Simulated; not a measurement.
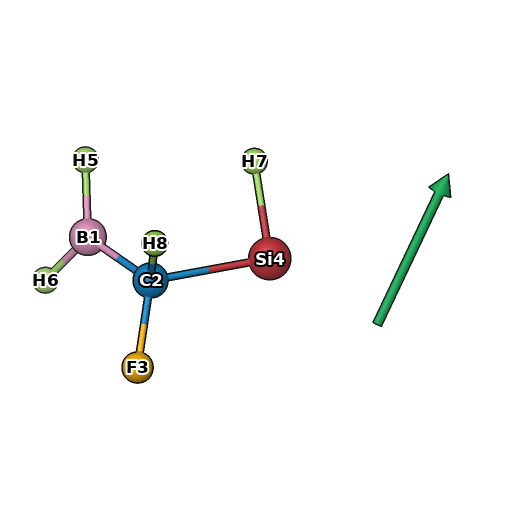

The arrow beside the molecule shows the direction of the dipole moment, from the negative to the positive end (its length means nothing). The geometry was computed by an optimisation with PBE0-D4/def2-TZVP. No frequency run is at hand to confirm it as a minimum. Properties computed with RKS PBE0-D4/def2-TZVP.

> How large is the dipole moment?

1.66 D; it points from the side of F3 to the side of H7 (the outermost atoms at the two ends).

Time and hardware: the PBE0-D4/def2-TZVP run behind this (8 atoms in its input) took 24 s of wall time on 2 threads of Arm Neoverse V2. The host was shared, and the program was a development build.
